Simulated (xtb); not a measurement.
**SiBrF4 (charge −1): molecular dynamics**

SiBrF4, charge −1, SMILES F[Si-](F)(F)(F)Br, computed with GFN2-xTB (xtb 6.7.1 later snapshot).

The geometry was optimised with GFN2-xTB.

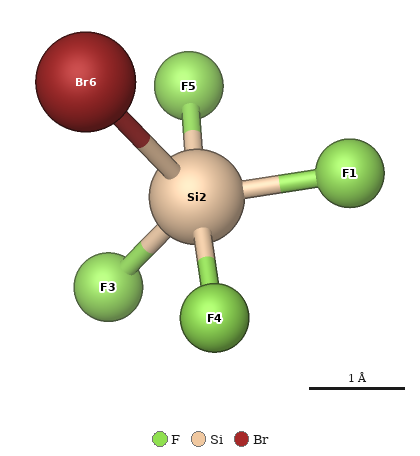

The input geometry (ball-and-stick view, seen at a tilt; atoms are numbered from 1 in the order of the input).

Results in brief

| quantity | value |
| --- | --- |
| outcome | finished |
| trajectory | 10 frames kept, 180 fs |
| electrons treated | 40 |
| potential energy (first step) | −25.280879 hartree |
| dispersion energy (first step) | −0.004328 hartree |
| basis functions (first step) | 36 |
| hardware | 1 thread of Arm Neoverse V1, 24 GiB of memory available, shared host |
| wall time | 6.8 s |
| peak memory | 0.073 GiB |

Remarks

So short a trajectory is not equilibrated.

The input (geom.xyz)
```
6
start
F      0.955695    -1.237420     0.627557
Si     0.029989    -0.094847    -0.077002
F     -0.585188     0.065502    -1.578473
F     -1.301694    -0.976431     0.332532
F      1.407848     0.640735    -0.604915
Br    -0.506650     1.602460     1.300291
```

File input.inp
```
$md
   temp=500
   time=0.2
   step=0.1
   dump=20
   hmass=1
   shake=0
   nvt=false
$end
```

Launch command:
```bash
xtb geom.xyz --md --gfn2 --input input.inp -c -1 > geom.out 2> xtb.err
```

The program's output
```
* xtb version 6.7.1
   ID    Z sym.   atoms
    1    9 F      1, 3-5
    2   14 Si     2
    3   35 Br     6

           -------------------------------------------------
          |                Calculation Setup                |
           -------------------------------------------------

          program call               : xtb geom.xyz --md --gfn2 --input input.inp -c -1
          coordinate file            : geom.xyz
          omp threads                :                     1

           -------------------------------------------------
          |                 G F N 2 - x T B                 |
           -------------------------------------------------

      * Hamiltonian:
        H0-scaling (s, p, d)           1.850000    2.230000    2.230000
        zeta-weighting                 0.500000
      * Dispersion:
        s8                             2.700000
        a1                             0.520000
        a2                             5.000000
        s9                             5.000000
      * Repulsion:
        kExp                           1.500000    1.000000
        rExp                           1.000000
      * Coulomb:
        alpha                          2.000000
        third order                    shell-resolved
        anisotropic                    true
        a3                             3.000000
        a5                             4.000000
        cn-shift                       1.200000
        cn-exp                         4.000000
        max-rad                        5.000000

          ...................................................
          :                      SETUP                      :
          :.................................................:
          :  # basis functions                  36          :
          :  # atomic orbitals                  34          :
          :  # shells                           14          :
          :  # electrons                        40          :
          :  max. iterations                   250          :
          :  Hamiltonian                  GFN2-xTB          :
          :  restarted?                      false          :
          :  GBSA solvation                  false          :
          :  PC potential                    false          :
          :  electronic temp.          300.0000000     K    :
          :  accuracy                    1.0000000          :
          :  -> integral cutoff          0.2500000E+02      :
          :  -> integral neglect         0.1000000E-07      :
          :  -> SCF convergence          0.1000000E-05 Eh   :
          :  -> wf. convergence          0.1000000E-03 e    :
          :  Broyden damping             0.4000000          :
          :  net charge                         -1          :
          :  unpaired electrons                  0          :
          ...................................................

 iter      E             dE          RMSdq      gap      omega  full diag
   1    -25.1899621 -0.251900E+02  0.103E+01    9.25       0.0  T
   2    -25.2990810 -0.109119E+00  0.619E+00    7.57       1.0  T
   3    -25.3015768 -0.249581E-02  0.317E+00    8.10       1.0  T
   4    -25.3152154 -0.136386E-01  0.177E+00    7.19       1.0  T
   5    -25.3176010 -0.238552E-02  0.108E+00    7.88       1.0  T
   6    -25.3211564 -0.355548E-02  0.681E-01    7.67       1.0  T
   7    -25.3189961  0.216038E-02  0.834E-01    7.40       1.0  T
   8    -25.3215605 -0.256444E-02  0.219E-01    7.60       1.0  T
   9    -25.3217272 -0.166697E-03  0.334E-02    7.67       1.2  T
  10    -25.3217292 -0.199898E-05  0.165E-02    7.66       2.5  T
  11    -25.3217302 -0.976092E-06  0.946E-04    7.66      43.1  T
  12    -25.3217302  0.222548E-08  0.931E-04    7.66      43.9  T

   *** convergence criteria satisfied after 12 iterations ***

         #    Occupation            Energy/Eh            Energy/eV
      -------------------------------------------------------------
         1        2.0000           -0.7420974             -20.1935
       ...           ...                  ...                  ...
        14        2.0000           -0.3224443              -8.7742
        15        2.0000           -0.3206084              -8.7242
        16        2.0000           -0.3195191              -8.6946
        17        2.0000           -0.3189086              -8.6779
        18        2.0000           -0.2796295              -7.6091
        19        2.0000           -0.2564418              -6.9781
        20        2.0000           -0.2547190              -6.9313 (HOMO)
        21                          0.0267487               0.7279 (LUMO)
        22                          0.0833473               2.2680
        23                          0.1126252               3.0647
        24                          0.2023559               5.5064
        25                          0.2108504               5.7375
       ...                                ...                  ...
        34                          1.6409001              44.6512
      -------------------------------------------------------------
                  HL-Gap            0.2814677 Eh            7.6591 eV
             Fermi-level           -0.1139851 Eh           -3.1017 eV

 SCC (total)                   0 d,  0 h,  0 min,  0.006 sec
 SCC setup                      ...        0 min,  0.000 sec (  1.259%)
 Dispersion                     ...        0 min,  0.000 sec (  0.383%)
 classical contributions        ...        0 min,  0.000 sec (  0.097%)
 integral evaluation            ...        0 min,  0.001 sec ( 14.893%)
 iterations                     ...        0 min,  0.003 sec ( 58.497%)
 molecular gradient             ...        0 min,  0.001 sec ( 23.457%)
 printout                       ...        0 min,  0.000 sec (  1.144%)

         :::::::::::::::::::::::::::::::::::::::::::::::::::::
         ::                     SUMMARY                     ::
         :::::::::::::::::::::::::::::::::::::::::::::::::::::
         :: total energy             -25.280879202614 Eh    ::
         :: gradient norm              0.000038468031 Eh/a0 ::
         :: HOMO-LUMO gap              7.659126727194 eV    ::
         ::.................................................::
         :: SCC energy               -25.321729234230 Eh    ::
         :: -> isotropic ES            0.198443718069 Eh    ::
         :: -> anisotropic ES         -0.024940444296 Eh    ::
         :: -> anisotropic XC         -0.039531102807 Eh    ::
         :: -> dispersion             -0.004328135403 Eh    ::
         :: repulsion energy           0.040850031615 Eh    ::
         :: add. restraining           0.000000000000 Eh    ::
         :: total charge              -1.000000000000 e     ::
         :::::::::::::::::::::::::::::::::::::::::::::::::::::

           -------------------------------------------------
          |                Property Printout                |
           -------------------------------------------------

    * Orbital Energies and Occupations

         #    Occupation            Energy/Eh            Energy/eV
      -------------------------------------------------------------
         1        2.0000           -0.7420974             -20.1935
       ...           ...                  ...                  ...
         8        2.0000           -0.3634065              -9.8888
         9        2.0000           -0.3576095              -9.7311
        10        2.0000           -0.3475178              -9.4564
        11        2.0000           -0.3395946              -9.2408
        12        2.0000           -0.3351824              -9.1208
        13        2.0000           -0.3325910              -9.0503
        14        2.0000           -0.3224443              -8.7742
        15        2.0000           -0.3206084              -8.7242
        16        2.0000           -0.3195191              -8.6946
        17        2.0000           -0.3189086              -8.6779
        18        2.0000           -0.2796295              -7.6091
        19        2.0000           -0.2564418              -6.9781
        20        2.0000           -0.2547190              -6.9313 (HOMO)
        21                          0.0267487               0.7279 (LUMO)
        22                          0.0833473               2.2680
        23                          0.1126252               3.0647
        24                          0.2023559               5.5064
        25                          0.2108504               5.7375
        26                          0.2127105               5.7881
        27                          0.2583067               7.0289
        28                          0.2890268               7.8648
        29                          0.3010802               8.1928
        30                          0.4584723              12.4757
        31                          0.7863304              21.3971
       ...                                ...                  ...
        34                          1.6409001              44.6512
      -------------------------------------------------------------
                  HL-Gap            0.2814677 Eh            7.6591 eV
             Fermi-level           -0.1139851 Eh           -3.1017 eV

     #   Z          covCN         q      C6AA      α(0)
     1   9          0.705    -0.351    12.925     4.245
     2  14          3.643     0.781    91.013    18.294
     3   9          0.705    -0.350    12.924     4.245
     4   9          0.716    -0.370    13.159     4.284
     5   9          0.716    -0.370    13.159     4.284
     6  35          0.849    -0.339   194.419    22.481

 Mol. C6AA /au·bohr⁶  :       1385.231305
 Mol. C8AA /au·bohr⁸  :      61180.604165
 Mol. α(0) /au        :         57.832426

Wiberg/Mayer (AO) data.
largest (>0.10) Wiberg bond orders for each atom

 ---------------------------------------------------------------------------
     #   Z sym  total        # sym  WBO       # sym  WBO       # sym  WBO
 ---------------------------------------------------------------------------
     1   9      1.053 --     2      0.925
     2  14      4.459 --     3      0.925     1      0.925     5      0.898
                             4      0.898     6      0.813
     3   9      1.053 --     2      0.925
     4   9      1.024 --     2      0.898
     5   9      1.024 --     2      0.898
     6  35      0.933 --     2      0.813
 ---------------------------------------------------------------------------

Topologies differ in total number of bonds
Writing topology from bond orders to xtbtopo.mol

molecular dipole:
                 x           y           z       tot (Debye)
 q only:        0.050      -0.157      -0.127
   full:        0.458      -1.447      -1.175       4.878
molecular quadrupole (traceless):
                xx          xy          yy          xz          yz          zz
 q only:       -0.195      -0.550      -0.306       0.874      -0.694       0.501
  q+dip:        4.814       2.598      -4.693       3.771      -9.320      -0.121
   full:        4.041       1.992      -4.149       3.600      -8.277       0.108

           -------------------------------------------------
          | TOTAL ENERGY              -25.280879202614 Eh   |
          | GRADIENT NORM               0.000038468031 Eh/α |
          | HOMO-LUMO GAP               7.659126727194 eV   |
           -------------------------------------------------
           -------------------------------------------------
          |               Molecular Dynamics                |
           -------------------------------------------------
 trajectories on xtb.trj or xtb.trj.<n>

 MD time /ps        :    0.20
 dt /fs             :    0.10
 SCC accuracy       :    2.00
 temperature /K     :  500.00
 max steps          :  2000
 block length (av.) :  5000
 dumpstep(trj) /fs  :   20.00   200
 dumpstep(coords)/fs: 1000.00 10000
 H atoms mass (amu) :     1
 # deg. of freedom  :    18
 SHAKE off
         time (ps)    <Epot>      Ekin   <T>   T     Etot       error
      0    0.00      0.00000   0.0285    0.    0.   -25.25238    0.0000
    200    0.02    -25.14718   0.0072  341.  251.   -25.26320    0.0001
    400    0.04    -25.20852   0.0124  293.  434.   -25.26329    0.0002
    600    0.06    -25.22997   0.0084  310.  294.   -25.26328    0.0001
    800    0.08    -25.24049   0.0078  311.  273.   -25.26326    0.0001
   1000    0.10    -25.24681   0.0046  311.  161.   -25.26324    0.0001
   1200    0.12    -25.25082   0.0072  304.  253.   -25.26330    0.0001
   1400    0.14    -25.25397   0.0068  309.  238.   -25.26318    0.0000
   1600    0.16    -25.25630   0.0076  312.  268.   -25.26310   -0.0001
   1800    0.18    -25.25799   0.0070  310.  246.   -25.26311   -0.0001
 average properties
 Epot               :  -25.259398220992171
 Epot (accurate SCC):  -25.272010974452343
 Ekin               :   8.8358878307796158E-003
 Etot               :  -25.250562333161394
 T                  :   310.01725875774531
 normal exit of md()

------------------------------------------------------------------------
------------------------------------------------------------------------
 total:
 *  cpu-time:     0 d,  0 h,  0 min,  6.741 sec
 * ratio c/w:     1.000 speedup
 SCF:
 *  cpu-time:     0 d,  0 h,  0 min,  0.006 sec
 * ratio c/w:     1.000 speedup
 MD:
 *  cpu-time:     0 d,  0 h,  0 min,  6.727 sec
 * ratio c/w:     1.000 speedup
```

Standard error
```
normal termination of xtb
```

Trajectory as extended XYZ (Å, eV, eV/Å), 10 frames, from step=0 to step=9
```
6
Properties=species:S:1:pos:R:3 step=0 time_fs=0.0 energy=-687.92777
F     0.9557   -1.2374    0.6276
Si    0.0300   -0.0949   -0.0770
F    -0.5852    0.0655   -1.5785
F    -1.3017   -0.9764    0.3325
F     1.4079    0.6407   -0.6049
Br   -0.5067    1.6025    1.3003
6
Properties=species:S:1:pos:R:3 step=1 time_fs=20.0 energy=-687.64177
F     0.9647   -1.1713    0.7301
Si   -0.0001   -0.1571   -0.1436
F    -0.5337    0.1614   -1.6674
F    -1.3369   -0.9587    0.4479
F     1.4104    0.6571   -0.6486
Br   -0.5019    1.5785    1.3029
6
Properties=species:S:1:pos:R:3 step=2 time_fs=40.0 energy=-687.78552
F     0.9191   -1.1077    0.7483
Si    0.0357   -0.0558   -0.1013
F    -0.5625    0.1310   -1.6322
F    -1.3312   -0.9666    0.3933
F     1.3953    0.5974   -0.6749
Br   -0.4946    1.5511    1.2946
6
Properties=species:S:1:pos:R:3 step=3 time_fs=60.0 energy=-687.67653
F     0.9143   -1.0979    0.7668
Si   -0.0011   -0.0333   -0.0634
F    -0.6490    0.0519   -1.5282
F    -1.2838   -0.9634    0.2175
F     1.4837    0.5915   -0.7146
Br   -0.4923    1.5603    1.3034
6
Properties=species:S:1:pos:R:3 step=4 time_fs=80.0 energy=-687.65967
F     0.9510   -1.1098    0.8064
Si    0.0950   -0.0996   -0.1337
F    -0.6775    0.0945   -1.5859
F    -1.3572   -1.0759    0.1919
F     1.4258    0.5664   -0.6969
Br   -0.4968    1.6090    1.3343
6
Properties=species:S:1:pos:R:3 step=5 time_fs=100.0 energy=-687.57280
F     0.9676   -1.1315    0.8109
Si   -0.0435   -0.1889   -0.1302
F    -0.5958    0.1889   -1.6352
F    -1.2355   -1.1158    0.2161
F     1.3993    0.5548   -0.7096
Br   -0.4941    1.6353    1.3410
6
Properties=species:S:1:pos:R:3 step=6 time_fs=120.0 energy=-687.64513
F     0.9126   -1.1286    0.7530
Si    0.0224   -0.0671   -0.0817
F    -0.5957    0.2137   -1.5989
F    -1.2539   -1.2200    0.2383
F     1.3592    0.5030   -0.6783
Br   -0.4903    1.6230    1.3163
6
Properties=species:S:1:pos:R:3 step=7 time_fs=140.0 energy=-687.63112
F     0.9135   -1.1478    0.7641
Si   -0.0358   -0.0837   -0.0428
F    -0.7013    0.2019   -1.4684
F    -1.2304   -1.1271    0.1909
F     1.5292    0.5776   -0.6820
Br   -0.4909    1.5964    1.2811
6
Properties=species:S:1:pos:R:3 step=8 time_fs=160.0 energy=-687.65199
F     0.9688   -1.1568    0.8099
Si    0.1150   -0.1154   -0.0943
F    -0.7778    0.2767   -1.4415
F    -1.3093   -1.0599    0.2229
F     1.4407    0.5683   -0.6083
Br   -0.4991    1.5781    1.2568
6
Properties=species:S:1:pos:R:3 step=9 time_fs=180.0 energy=-687.63462
F     1.0232   -1.1834    0.8270
Si   -0.0089   -0.1487   -0.0715
F    -0.6915    0.3755   -1.4713
F    -1.2435   -1.0205    0.2999
F     1.4459    0.5701   -0.6451
Br   -0.5059    1.5629    1.2423
```

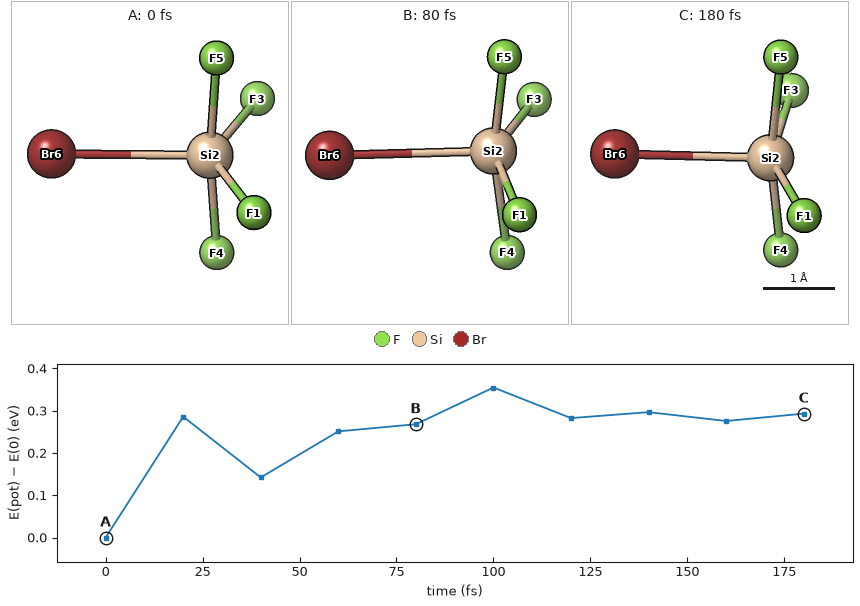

Frames of the molecular dynamics (ball-and-stick, seen at a tilt) above the curves, on which the letters mark them. The trajectory kept here has 10 frames over 180 fs. The potential energy ends 0.293 eV above its first value. After an unweighted best fit of the last frame on the first, the root-mean-square displacement is 0.17 Å, and F3 has moved furthest (0.29 Å).
